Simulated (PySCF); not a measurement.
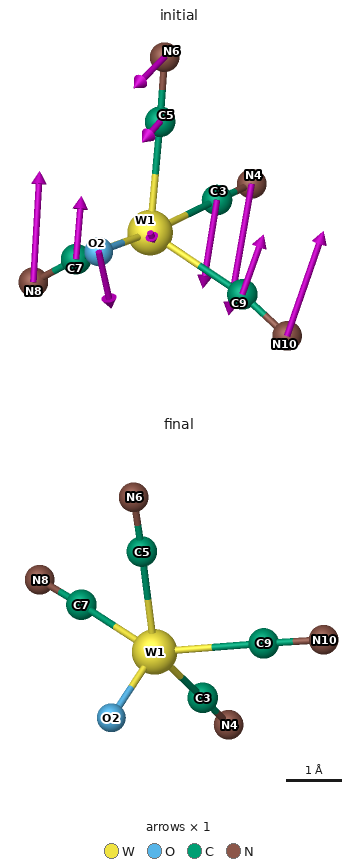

The structure of WC₄N₄O (charge −1, multiplicity 2) before (top) and after (bottom) a relaxation, at one scale. The purple arrows give the displacements, at their true length.

A ball-and-stick model, seen at a tilt.

All numbers below come from UKS r2SCAN, W def2-SVP with ECP60, O def2-SVP, C def2-SVP, N def2-SVP; non-relativistic Hamiltonian with scalar-relativistic core potentials; density fitting (PySCF). 

> Describe what moved and what it gained.

The energy falls by 168.7 kJ/mol in 51 geometry steps. The largest force component goes from 4.5 to 0.02 eV/Å. N4 moves most after the best rigid fit: 2.47 Å. By element the largest moves are N 2.47 Å, C 1.66 Å, O 1.31 Å, W 0.29 Å. Among the contacts that change: W1–C3 2.263 → 2.126 Å, C5–N6 1.222 → 1.172 Å, W1–O2 1.743 → 1.696 Å, W1–C7 2.080 → 2.124 Å. Bond angles that change, for instance: O2–W1–C3 176.1° → 109.5°, C3–W1–C5 81.2° → 141.7°, C5–W1–C7 115.2° → 83.7°. The run took 8.8 min on 4 threads of Intel(R) Xeon(R) 6975P-C (Granite Rapids) (shared host), peak memory 2.1 GiB.

Limits of the set-up: the basis has no diffuse functions, which an anion needs.
